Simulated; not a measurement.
# Electron bands of honeycomb AlP monolayer

Honeycomb AlP monolayer; a = 3.927 Å in the plane. These bands were computed with PBE (a plane-wave cutoff of 420 eV and 12 × 12 × 1 k-points). Zero is the top of the valence band.

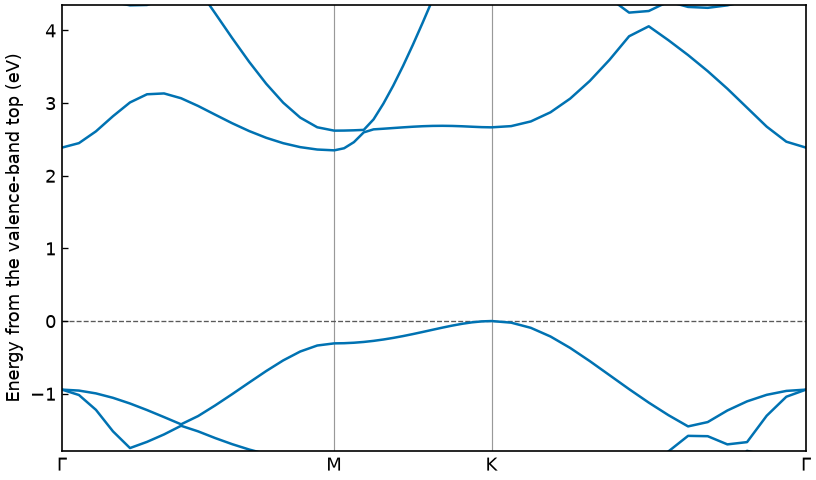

**Where on the path does the valence band peak?** At K.

**Where is the bottom of the conduction band?** At M.

**Is the gap on this path direct, and how large is it?** Indirect, 2.35 eV; the smallest vertical gap is 2.66 eV.

PBE as a rule gives too small a gap, so the measured one is probably larger.

Measured cost: 5.5 s on 2 threads of Arm Neoverse V1, shared host (SCF, bands and DOS, PBE-D3(BJ), AlP, 2 atoms, k-mesh 12×12×1, cutoff 420 eV).
